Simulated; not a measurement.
# Geometry relaxation, with input and output: LiLaO2 (part 1 of 3)

LiLaO2 (8 atoms in the cell), computed with DFT, PBEsol, plane waves, PAW, no spin polarisation.

The structure was built on a prototype by a generator; it need not be a known phase.

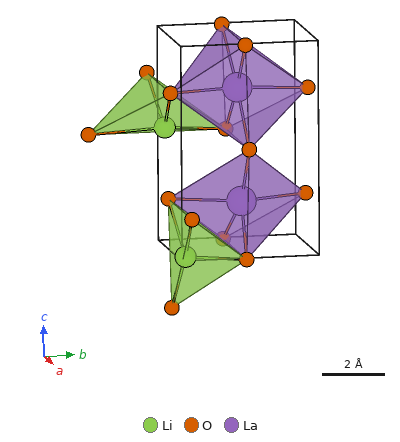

The input geometry (polyhedral view of the cell of the calculation, set on other vectors, seen slightly off an axis; polyhedra are completed across the faces of the cell).

The input
```yaml
crystal:
  lattice:
    - [7.0371187731, -0.1008068547, -0.0051677488]
    - [-0.0504034274, 3.4778433893, -0.0058363408]
    - [-0.0033431854, -0.0075514389, 4.5521535319]
  atoms:
    - { symbol: Li, position: [0.0171295818, -0.0182465536, 0.0284618399] }
    - { symbol: O, position: [-0.0078368858, -0.0126010695, 0.4727881781] }
    - { symbol: La, position: [0.2252995952, 0.5821549325, 0.5071335127] }
    - { symbol: O, position: [0.2414566322, 0.4970165576, -0.0114546186] }
    - { symbol: Li, position: [0.5267486271, 0.0259804534, 0.0467713856] }
    - { symbol: O, position: [0.501544433, -0.0385187507, 0.5011215049] }
    - { symbol: La, position: [0.7434022091, 0.4572639197, 0.5026559182] }
    - { symbol: O, position: [0.7368307401, 0.539688791, 0.002044331] }
kpoints:
  mp_grid: { grid: [4, 6, 4] }
hamiltonian:
  xc: pbesol
scf:
  occupations: { method: fermi_dirac, width: 0.05 }
relax:
  f_tol: 0.01
  cell: {}
  max_steps: 120
output:
  write_density: true
  write_potential: true
  elf: true
  volumetric_format: npy
```

Machine: 2 threads of Intel Xeon (Granite Rapids), 32 GiB of memory available, shared host.

Launched with:
```bash
dft run input.yaml --threads 2 --pin off --max-ram 2211MiB --backend cpu --events-out ev --progress --plain --runs-dir out
```

Log
```
Engine: dft, x86_64-unknown-linux-gnu
Pseudopotentials: kind: paw
Pseudopotential: Li, paw, valence charge 3, recommended cutoff 420 eV (normal), Li.paw
Pseudopotential: O, paw, valence charge 6, recommended cutoff 420 eV (normal), O.paw
Pseudopotential: La, paw, valence charge 11, recommended cutoff 420 eV (normal), La.paw
Functional definition: PBEsol
  exchange = pbesol_x
  correlation = pbesol_c
Crystal: 8 atoms, lattice volume = 111.386 Å³
Basis set: ecut = 420 eV, 2183 PW (Γ), exchange–correlation on 96×48×64 points (8 copies of the dense FFT grid, shifted against one another)
Bands: 34, of which v1, the nominal top of the filled ones, is band 26 counted from 1 (25 counted from 0)
Symmetry: 1 space group operations
Space group: P1 (ITA 1), of the structure as read, at distance tolerance 4.8e-5 Å
k-points: 52 of 96 (time reversal used)
Non-local potential: Li, projectors of the file, l = 0: 3, l = 1: 2, l = 2: 1
Non-local potential: O, projectors of the file, l = 0: 2, l = 1: 2, l = 2: 1
Non-local potential: La, projectors of the file, l = 0: 3, l = 1: 2, l = 2: 2, l = 3: 3
PAW form: soft (Blöchl's): semilocal exchange-correlation on the pseudo side does not see the compensation charge
PAW frozen core: O, regenerated for the run's functional, and the local potential with it (the file was generated under x = pbe(κ = 0.804, μ = 0.2195149727645171), c = pbe(β = 0.06672455060314922))
PAW frozen core: La, regenerated for the run's functional, and the local potential with it (the file was generated under x = pbe(κ = 0.804, μ = 0.2195149727645171), c = pbe(β = 0.06672455060314922))
PAW one-centre angular grid: Li, 110 points (default); XC on 64 Gauss nodes
PAW one-centre angular grid: O, 110 points (default); XC on 64 Gauss nodes
PAW one-centre angular grid: La, 590 points (default); XC on 64 Gauss nodes
Initial density: superposition of atomic densities (neutral atoms: chi_scale 0, normalization atom), corrected by the library's trained network
Initial wavefunctions: pseudopotential atomic-orbital guess
Functional: x = pbesol(κ = 0.804, μ = 0.12345679012345678), c = pbesol(β = 0.046)
SCF iter   1: F=—  HF=-14982.784702 eV  |F-HF|=—  |Δ(HF+E_count)|=         —  Δρ=1.27e-2  dr2=1.58e-1  ethr=1.77e-3  ⟨swp⟩=6.8  Hψ=8446  notcnv=0  defer=11
preconditioner: auto → Resta (q_TF=auto, 2.403 Å⁻¹)  ε∞=4.7  [insulator: Δε(μ)=1.630 eV  Ē_g=12.182 eV  σ=0.050 eV  W_gap=1.00  n_scr=24 (ndim 8)  ℏωp=23.3 eV  f_vac=0.000  D(μ)=0.00/eV (n_scr^D=0)  ε∞_Penn≈4.7]
SCF iter   2: F=—  HF=-14982.753688 eV  |F-HF|=—  |Δ(HF+E_count)|=   3.10e-2  Δρ=4.70e-3  dr2=1.83e-2  ethr=3.04e-4  ⟨swp⟩=3.2  Hψ=3854  notcnv=0  defer=159
SCF iter   3: F=—  HF=-14982.749995 eV  |F-HF|=—  |Δ(HF+E_count)|=   3.69e-3  Δρ=1.35e-3  dr2=1.62e-3  ethr=3.53e-5  ⟨swp⟩=2.8  Hψ=2784  notcnv=0  defer=159
SCF iter   4: F=—  HF=-14982.750041 eV  |F-HF|=—  |Δ(HF+E_count)|=   4.65e-5  Δρ=5.30e-4  dr2=2.56e-4  ethr=3.12e-6  ⟨swp⟩=2.0  Hψ=2901  notcnv=0  defer=159
SCF iter   5: F=—  HF=-14982.750012 eV  |F-HF|=—  |Δ(HF+E_count)|=   2.89e-5  Δρ=1.68e-4  dr2=2.88e-5  ethr=4.92e-7  ⟨swp⟩=2.0  Hψ=2746  notcnv=0  defer=159
SCF iter   6: F=—  HF=-14982.749980 eV  |F-HF|=—  |Δ(HF+E_count)|=   3.24e-5  Δρ=3.84e-5  dr2=2.23e-6  ethr=5.53e-8  ⟨swp⟩=2.0  Hψ=3061  notcnv=0  defer=159
SCF iter   7: F=—  HF=-14982.749980 eV  |F-HF|=—  |Δ(HF+E_count)|=   5.32e-7  Δρ=2.13e-5  dr2=4.98e-7  ethr=4.29e-9  ⟨swp⟩=2.0  Hψ=2643  notcnv=0  defer=159
SCF iter   8: F=—  HF=-14982.749980 eV  |F-HF|=—  |Δ(HF+E_count)|=   3.34e-8  Δρ=1.24e-5  dr2=1.58e-7  ethr=9.58e-10  ⟨swp⟩=2.0  Hψ=2666  notcnv=0  defer=159
SCF iter   9: F=-14982.749980 eV  HF=-14982.749980 eV  |F-HF|=9.82e-9  |Δ(HF+E_count)|=   2.08e-8  Δρ=3.96e-6  dr2=1.84e-8  ethr=1.92e-10  ⟨swp⟩=7.9  Hψ=10409  notcnv=0
SCF 1 converged in 9 iterations: F = -14982.749980 eV  dr2 = 1.84e-8
  greatest PAW one-centre occupation: 1.000 electrons in one spin orbital (limit 2), on the Li atom at site 0 (counted from 0), in its partial waves of l = 0
relax step   1: F+E_penalty+E_count = -14982.74998020 eV  Δ(F+E_penalty+E_count) = +0.000e0 eV  max|allowed force component| = 1.907e0 eV/Å  Δτ_max = 0.0000 Å  P = +4.120 GPa  Ω = 111.386 Å³  (9 SCF iters, dr2 threshold 1.00e-7 eV, accepted)
Crystal: 8 atoms, lattice volume = 115.718 Å³
Basis set: ecut = 420 eV, 2275 PW (Γ), exchange–correlation on 96×48×64 points (8 copies of the dense FFT grid, shifted against one another)
Initial density: handed on by an earlier stage of this run
Initial wavefunctions: those handed on with the density
iter 1 solved again at ethr=1.62e-3 eV; its pass at ethr=3.10e-3 eV (dr2=8.44e-1 eV) is discarded
SCF iter   1: F=—  HF=-14983.170214 eV  |F-HF|=—  |Δ(HF+E_count)|=         —  Δρ=2.43e-2  dr2=8.50e-1  ethr=1.62e-3  ⟨swp⟩=1.2  Hψ=13480  notcnv=0
preconditioner: auto → Resta (q_TF=auto, 2.388 Å⁻¹)  ε∞=4.6  [insulator: Δε(μ)=1.737 eV  Ē_g=12.041 eV  σ=0.050 eV  W_gap=1.00  n_scr=24 (ndim 8)  ℏωp=22.9 eV  f_vac=0.000  D(μ)=0.00/eV (n_scr^D=0)  ε∞_Penn≈4.6]
SCF iter   2: F=—  HF=-14983.008226 eV  |F-HF|=—  |Δ(HF+E_count)|=   1.62e-1  Δρ=1.17e-2  dr2=1.38e-1  ethr=1.62e-3  ⟨swp⟩=4.2  Hψ=3425  notcnv=0
SCF iter   3: F=—  HF=-14982.980777 eV  |F-HF|=—  |Δ(HF+E_count)|=   2.74e-2  Δρ=5.38e-3  dr2=3.72e-2  ethr=2.65e-4  ⟨swp⟩=3.3  Hψ=3734  notcnv=0  defer=154
SCF iter   4: F=—  HF=-14982.974568 eV  |F-HF|=—  |Δ(HF+E_count)|=   6.21e-3  Δρ=1.19e-3  dr2=1.51e-3  ethr=7.16e-5  ⟨swp⟩=3.2  Hψ=2987  notcnv=0  defer=154
SCF iter   5: F=—  HF=-14982.974515 eV  |F-HF|=—  |Δ(HF+E_count)|=   5.28e-5  Δρ=2.18e-4  dr2=6.15e-5  ethr=2.90e-6  ⟨swp⟩=2.7  Hψ=2903  notcnv=0  defer=154
SCF iter   6: F=—  HF=-14982.974479 eV  |F-HF|=—  |Δ(HF+E_count)|=   3.57e-5  Δρ=2.33e-4  dr2=5.69e-5  ethr=1.18e-7  ⟨swp⟩=2.0  Hψ=2857  notcnv=0  defer=154
SCF iter   7: F=—  HF=-14982.974468 eV  |F-HF|=—  |Δ(HF+E_count)|=   1.13e-5  Δρ=4.82e-5  dr2=2.69e-6  ethr=1.09e-7  ⟨swp⟩=2.0  Hψ=2627  notcnv=0  defer=154
SCF iter   8: F=-14982.974468 eV  HF=-14982.974468 eV  |F-HF|=4.19e-9  |Δ(HF+E_count)|=   1.25e-7  Δρ=1.26e-5  dr2=1.93e-7  ethr=1.54e-9  ⟨swp⟩=9.0  Hψ=13496  notcnv=0
SCF 2 converged in 8 iterations: F = -14982.974468 eV  dr2 = 1.93e-7
[... from here on the iterations of each SCF are left out, up to the last one ...]
  Residual-converged pass: ⟨swp⟩=1.0  Hψ=1977  notcnv=0  max |occ|·‖R‖ = 7.1e-9 eV (tolerance 1.0e-8 eV)  dr2=1.93e-7  dr2_onsite=1.25e-8  max |Δocc| = 8.3e-19
relax step   2: F+E_penalty+E_count = -14982.97446805 eV  Δ(F+E_penalty+E_count) = -2.245e-1 eV  max|allowed force component| = 1.593e0 eV/Å  Δτ_max = 0.1997 Å  P = -1.944 GPa  Ω = 115.718 Å³  energy of the carried Pulay correction = -1.180e-2 eV  (8 SCF iters, dr2 threshold 8.00e-7 eV, accepted)
Crystal: 8 atoms, lattice volume = 110.823 Å³
Basis set: ecut = 420 eV, 2157 PW (Γ), exchange–correlation on 96×48×64 points (8 copies of the dense FFT grid, shifted against one another)
preconditioner: auto → Resta (q_TF=auto, 2.405 Å⁻¹)  ε∞=4.6  [insulator: Δε(μ)=1.819 eV  Ē_g=12.257 eV  σ=0.050 eV  W_gap=1.00  n_scr=24 (ndim 8)  ℏωp=23.4 eV  f_vac=0.000  D(μ)=0.00/eV (n_scr^D=0)  ε∞_Penn≈4.6]
SCF 3 converged in 8 iterations: F = -14983.412745 eV  dr2 = 3.85e-7
  Residual-converged pass: ⟨swp⟩=1.0  Hψ=1976  notcnv=0  max |occ|·‖R‖ = 7.0e-9 eV (tolerance 1.0e-8 eV)  dr2=3.85e-7  dr2_onsite=2.48e-8  max |Δocc| = 4.2e-20
relax step   3: F+E_penalty+E_count = -14983.41274463 eV  Δ(F+E_penalty+E_count) = -4.383e-1 eV  max|allowed force component| = 4.018e-1 eV/Å  Δτ_max = 0.2000 Å  P = +1.886 GPa  Ω = 110.823 Å³  energy of the carried Pulay correction = +1.567e-3 eV  (8 SCF iters, dr2 threshold 8.00e-7 eV, accepted)
Crystal: 8 atoms, lattice volume = 111.650 Å³
Basis set: ecut = 420 eV, 2181 PW (Γ), exchange–correlation on 96×48×64 points (8 copies of the dense FFT grid, shifted against one another)
preconditioner: auto → Resta (q_TF=auto, 2.402 Å⁻¹)  ε∞=4.7  [insulator: Δε(μ)=2.124 eV  Ē_g=12.178 eV  σ=0.050 eV  W_gap=1.00  n_scr=24 (ndim 8)  ℏωp=23.3 eV  f_vac=0.001  D(μ)=0.00/eV (n_scr^D=0)  ε∞_Penn≈4.7]
SCF 4 converged in 8 iterations: F = -14983.604945 eV  dr2 = 9.96e-8
relax step   4: F+E_penalty+E_count = -14983.60494544 eV  Δ(F+E_penalty+E_count) = -1.922e-1 eV  max|allowed force component| = 2.841e-1 eV/Å  Δτ_max = 0.2000 Å  P = -0.686 GPa  Ω = 111.650 Å³  energy of the carried Pulay correction = -7.324e-4 eV  (8 SCF iters, dr2 threshold 8.00e-7 eV, accepted)
Crystal: 8 atoms, lattice volume = 111.175 Å³
Basis set: ecut = 420 eV, 2163 PW (Γ), exchange–correlation on 96×48×64 points (8 copies of the dense FFT grid, shifted against one another)
preconditioner: auto → Resta (q_TF=auto, 2.404 Å⁻¹)  ε∞=4.7  [insulator: Δε(μ)=2.459 eV  Ē_g=12.144 eV  σ=0.050 eV  W_gap=1.00  n_scr=24 (ndim 8)  ℏωp=23.4 eV  f_vac=0.002  D(μ)=0.00/eV (n_scr^D=0)  ε∞_Penn≈4.7]
SCF 5 converged in 8 iterations: F = -14983.779654 eV  dr2 = 8.33e-8
  Residual-converged pass: ⟨swp⟩=1.0  Hψ=1976  notcnv=0  max |occ|·‖R‖ = 6.9e-9 eV (tolerance 1.0e-8 eV)  dr2=8.33e-8  dr2_onsite=3.82e-9  max |Δocc| = 4.0e-22
relax step   5: F+E_penalty+E_count = -14983.77965374 eV  Δ(F+E_penalty+E_count) = -1.747e-1 eV  max|allowed force component| = 1.975e-1 eV/Å  Δτ_max = 0.2000 Å  P = -1.033 GPa  Ω = 111.175 Å³  energy of the carried Pulay correction = +5.857e-4 eV  (8 SCF iters, dr2 threshold 8.00e-7 eV, accepted)
Crystal: 8 atoms, lattice volume = 108.351 Å³
Basis set: ecut = 420 eV, 2095 PW (Γ), exchange–correlation on 96×48×64 points (8 copies of the dense FFT grid, shifted against one another)
preconditioner: auto → Resta (q_TF=auto, 2.414 Å⁻¹)  ε∞=4.8  [insulator: Δε(μ)=2.754 eV  Ē_g=12.200 eV  σ=0.050 eV  W_gap=1.00  n_scr=24 (ndim 8)  ℏωp=23.7 eV  f_vac=0.002  D(μ)=0.00/eV (n_scr^D=0)  ε∞_Penn≈4.8]
SCF 6 converged in 8 iterations: F = -14983.882496 eV  dr2 = 1.50e-7
  Residual-converged pass: ⟨swp⟩=1.0  Hψ=1976  notcnv=0  max |occ|·‖R‖ = 7.1e-9 eV (tolerance 1.0e-8 eV)  dr2=1.50e-7  dr2_onsite=6.19e-9  max |Δocc| = 2.4e-23
relax step   6: F+E_penalty+E_count = -14983.88249610 eV  Δ(F+E_penalty+E_count) = -1.028e-1 eV  max|allowed force component| = 2.630e-1 eV/Å  Δτ_max = 0.1951 Å  P = +0.281 GPa  Ω = 108.351 Å³  energy of the carried Pulay correction = +8.543e-3 eV  (8 SCF iters, dr2 threshold 8.00e-7 eV, accepted)
Crystal: 8 atoms, lattice volume = 107.190 Å³
Basis set: ecut = 420 eV, 2101 PW (Γ), exchange–correlation on 96×48×64 points (8 copies of the dense FFT grid, shifted against one another)
preconditioner: auto → Resta (q_TF=auto, 2.418 Å⁻¹)  ε∞=4.8  [insulator: Δε(μ)=2.986 eV  Ē_g=12.176 eV  σ=0.050 eV  W_gap=1.00  n_scr=24 (ndim 8)  ℏωp=23.8 eV  f_vac=0.003  D(μ)=0.00/eV (n_scr^D=0)  ε∞_Penn≈4.8]
SCF 7 converged in 8 iterations: F = -14983.941030 eV  dr2 = 1.48e-7
relax step   7: F+E_penalty+E_count = -14983.94103040 eV  Δ(F+E_penalty+E_count) = -5.853e-2 eV  max|allowed force component| = 1.166e-1 eV/Å  Δτ_max = 0.1026 Å  P = -0.836 GPa  Ω = 107.190 Å³  energy of the carried Pulay correction = +1.187e-2 eV  (8 SCF iters, dr2 threshold 8.00e-7 eV, accepted)
Crystal: 8 atoms, lattice volume = 105.727 Å³
Basis set: ecut = 420 eV, 2071 PW (Γ), exchange–correlation on 96×48×64 points (8 copies of the dense FFT grid, shifted against one another)
preconditioner: auto → Resta (q_TF=auto, 2.424 Å⁻¹)  ε∞=4.9  [insulator: Δε(μ)=2.963 eV  Ē_g=12.190 eV  σ=0.050 eV  W_gap=1.00  n_scr=24 (ndim 8)  ℏωp=24.0 eV  f_vac=0.003  D(μ)=0.00/eV (n_scr^D=0)  ε∞_Penn≈4.9]
SCF 8 converged in 7 iterations: F = -14983.953210 eV  dr2 = 2.83e-7
  Residual-converged pass: ⟨swp⟩=1.0  Hψ=1976  notcnv=0  max |occ|·‖R‖ = 7.1e-9 eV (tolerance 1.0e-8 eV)  dr2=2.83e-7  dr2_onsite=1.52e-8  max |Δocc| = 3.0e-24
relax step   8: F+E_penalty+E_count = -14983.95321014 eV  Δ(F+E_penalty+E_count) = -1.218e-2 eV  max|allowed force component| = 1.350e-2 eV/Å  Δτ_max = 0.0267 Å  P = +0.166 GPa  Ω = 105.727 Å³  energy of the carried Pulay correction = +1.612e-2 eV  (7 SCF iters, dr2 threshold 8.00e-7 eV, accepted)
Crystal: 8 atoms, lattice volume = 105.996 Å³
Basis set: ecut = 420 eV, 2077 PW (Γ), exchange–correlation on 96×48×64 points (8 copies of the dense FFT grid, shifted against one another)
preconditioner: auto → Resta (q_TF=auto, 2.423 Å⁻¹)  ε∞=4.9  [insulator: Δε(μ)=2.977 eV  Ē_g=12.178 eV  σ=0.050 eV  W_gap=1.00  n_scr=24 (ndim 8)  ℏωp=23.9 eV  f_vac=0.005  D(μ)=0.00/eV (n_scr^D=0)  ε∞_Penn≈4.9]
SCF 9 converged in 6 iterations: F = -14983.952710 eV  dr2 = 7.12e-8
relax step   9: F+E_penalty+E_count = -14983.95271034 eV  Δ(F+E_penalty+E_count) = +4.998e-4 eV  max|allowed force component| = 7.277e-3 eV/Å  Δτ_max = 0.0086 Å  P = +0.019 GPa  Ω = 105.996 Å³  energy of the carried Pulay correction = +1.534e-2 eV  (6 SCF iters, dr2 threshold 1.05e-7 eV, accepted)
Basis set: ecut = 420 eV, 2077 PW (Γ), exchange–correlation on 96×54×54 points (8 copies of the dense FFT grid, shifted against one another)
Initial wavefunctions: pseudopotential atomic-orbital guess (no wavefunctions were taken with the density)
preconditioner: auto → Resta (q_TF=auto, 2.423 Å⁻¹)  ε∞=4.9  [insulator: Δε(μ)=2.981 eV  Ē_g=12.184 eV  σ=0.050 eV  W_gap=1.00  n_scr=24 (ndim 8)  ℏωp=23.9 eV  f_vac=0.005  D(μ)=0.00/eV (n_scr^D=0)  ε∞_Penn≈4.9]
SCF 10 converged in 8 iterations: F = -14983.992736 eV  dr2 = 7.53e-12
relax step  10: F+E_penalty+E_count = -14983.99273588 eV  Δ(F+E_penalty+E_count) = -4.003e-2 eV  max|allowed force component| = 6.542e-3 eV/Å  Δτ_max = 0.0000 Å  P = +0.438 GPa  Ω = 105.996 Å³  stress off target by 1.53e0 GPa  SCF on the basis re-selected at this cell (its energy is not comparable with the rows above)  (8 SCF iters)
basis re-selected at this cell: Δ(F+E_penalty+E_count) = -4.003e-2 eV, ΔP = +0.420 GPa vs the last step (what re-selecting the basis moved, of the pressure what is left beyond the Pulay correction that the steps carried, after the strain that the cell walked since its last selection, with what the two solves' SCF thresholds leave and, on support functions, any second-order correction that the steps lacked; it is no measure of the basis error at this ecutwfc). The dense FFT grid was sized anew with the basis: this SCF ran on 48×27×27 points, the steps before it on 48×24×32, so part of this shift can come from that change (see relax.cell in the input reference). This SCF's stress stands 1.53e0 GPa from its target on what of the cell is left free (relax.cell.stress_tol is 5.00e-2 GPa) and its largest allowed force component is 6.54e-3 eV/Å (relax.f_tol is 1.00e-2 eV/Å): not within both, so this SCF does not close the relaxation
Crystal: 8 atoms, lattice volume = 105.875 Å³
Basis set: ecut = 420 eV, 2081 PW (Γ), exchange–correlation on 96×54×54 points (8 copies of the dense FFT grid, shifted against one another)
preconditioner: auto → Resta (q_TF=auto, 2.423 Å⁻¹)  ε∞=4.9  [insulator: Δε(μ)=3.063 eV  Ē_g=12.180 eV  σ=0.050 eV  W_gap=1.00  n_scr=20 (ndim 8)  ℏωp=23.9 eV  f_vac=0.005  D(μ)=0.00/eV (n_scr^D=0)  ε∞_Penn≈4.9]
SCF 11 converged in 6 iterations: F = -14984.005545 eV  dr2 = 2.02e-7
```

Time and hardware: the PBEsol relaxation behind this (8 atoms in its input) took 93 s (wall time) on 2 threads of Intel Xeon 6975P-C (Granite Rapids). The machine was shared with other jobs. The program was a development build.
